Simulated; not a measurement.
# AcAs (NiAs type): a single-point run

Wanted: a converged single-point run for AcAs (NiAs type), and a check of what comes out. The structure is shown as the input types it.

Method: Kohn-Sham DFT, with the functional, basis and potentials that each input names.

## Step 1: The structure to begin with

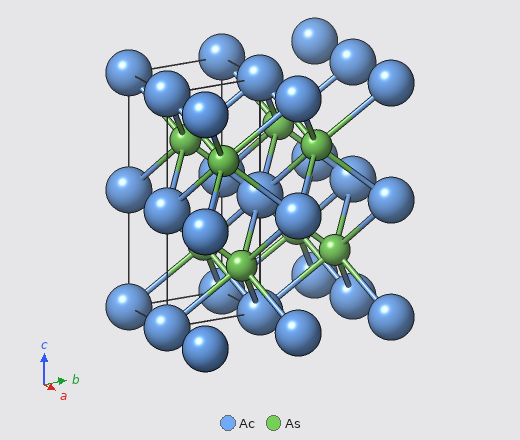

The starting structure, seen slightly off an axis (actinium blue, arsenic green). 2×2×1 cells are drawn. Atoms on the faces are drawn again on the opposite ones.

As a file:

```
CELL_PARAMETERS angstrom
4.47553 0.00000 0.00000
-2.23777 3.87593 0.00000
0.00000 0.00000 7.87090
ATOMIC_POSITIONS crystal
Ac 0.00000 0.00000 0.00000
Ac 0.00000 0.00000 0.50000
As 0.33333 0.66667 0.25000
As 0.66667 0.33333 0.75000
```

## Step 2: The run

File input.yaml:

```yaml
crystal:
  lattice:
    - [4.475534822388, 0.0, 0.0]
    - [-2.237767411194, 3.87592685171, 0.0]
    - [0.0, 0.0, 7.870901605]
  atoms:
    - { symbol: Ac, position: [0.0, 0.0, 0.0] }
    - { symbol: Ac, position: [0.0, 0.0, 0.5] }
    - { symbol: As, position: [0.3333333333333, 0.6666666666667, 0.25] }
    - { symbol: As, position: [0.6666666666667, 0.3333333333333, 0.75] }
basis:
  ecutwfc: 600
  ecutrho_ratio: 5
kpoints:
  mp_grid: { grid: [10, 10, 6] }
hamiltonian:
  xc: pbe
  pseudopotentials: { kind: nc }
scf:
  occupations: { method: gaussian, width: 0.05 }
  max_iter: 60
output:
  forces: true
  stress: true
magnetization:
  spin_polarized: true
  spin_orbit: true
```

Launch:

```console
$ dft run input.yaml --threads 2 --pin off --max-ram 3072MiB --backend cpu --events-out ev --progress --plain --runs-dir out
```

**Question.** How will this run end, and is anything wrong with its input?

Nothing was computed: the input was turned down at the start. It says: «2 input errors — fix all and re-run 1. inconsistent input (magnetization.spin_orbit, magnetization.noncollinear): true requires noncollinear: true — spin–orbit coupling acts on 2-spinor wavefunctions; set both flags»

The suspect setting: magnetization.spin_orbit is true. Spin-orbit coupling needs two-component spinors and fully relativistic potentials, and the input doesn't provide both.

What to do: delete magnetization.spin_orbit (the default then holds).

Time and hardware: the run behind this (4 atoms in its input) lasted 0.01 s of wall time on 2 threads of Intel Xeon 6975P-C (Granite Rapids). The host was shared, so the time is rough. The program was a development build.
